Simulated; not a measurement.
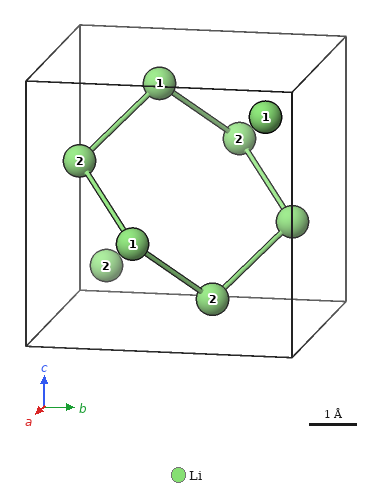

*The input geometry (ball-and-stick view of the cell 4 times as large as that of the calculation, set on its symmetry axes, seen slightly off an axis; atoms are numbered from 1 in the order of the input).*

Near neighbours in the crystal (not all of them lie inside the picture): Li has 4 Li at 2.54 Å.

**Single-point calculation of Li**

Li (Fd-3m, 2 atoms in the cell), set up with DFT, r2SCAN, plane waves, PAW.

The structure was built on a prototype by a generator; it need not be a known phase. Figures and captions count atoms from 1; the log counts them from 0 in places.

**Input file**
```yaml
crystal:
  lattice:
    - [0.0, 2.9332963867, 2.9332963867]
    - [2.9332963867, 0.0, 2.9332963867]
    - [2.9332963867, 2.9332963867, 0.0]
  atoms:
    - { symbol: Li, position: [-0.125, -0.125, -0.125] }
    - { symbol: Li, position: [0.125, 0.125, 0.125] }
kpoints:
  mp_grid: { grid: [9, 9, 9] }
scf:
  occupations: { method: fermi_dirac, width: 0.05 }
  max_iter: 60
hamiltonian:
  xc: r2scan
  pseudopotentials: { kind: paw }
output:
  forces: true
  stress: true
  eigenvalues: true
  efg: { contact_densities: true }
  populations: true
basis:
  ecutwfc: "30 meV"
```

Machine: 1 thread of Arm Neoverse V1, 24 GiB of memory available, shared host.

Launched with:
```bash
dft run input.yaml --threads 1 --pin off --max-ram 2048MiB --backend cpu --events-out ev --progress --plain --runs-dir out
```

**Log**
```
Error: inconsistent input (basis.ecutwfc, kpoints): the smallest per-k basis holds n_pw = 0 plane waves (k-point 1, counted from 0 among those solved) but the deck needs at least 4 band(s) per channel, and no run solves more bands than the smallest per-k basis has plane waves; raise basis.ecutwfc until the smallest per-k basis, which caps the automatic band count, holds at least 4 plane waves
```

**What the run reported**

| quantity | value |
| --- | --- |
| outcome | refused by the program |
| space group (tolerance 0.01 Å) | Fd-3m (227) |

**Diagnosis**

The input was spoiled on purpose: a cutoff in the wrong unit (`basis.ecutwfc`). The program refused the input: “inconsistent input (basis.ecutwfc, kpoints): the smallest per-k basis holds n_pw = 0 plane waves (k-point 1, counted from 0 among those solved) but the deck needs at least 4 band(s) per channel, and no run solves more bands than the smallest per-k basis has plane waves …”

Run time: the run behind this (2 atoms in its input) lasted 0.05 s of wall time on one thread of Arm Neoverse V1. The machine was shared with other jobs. The program was a development build.
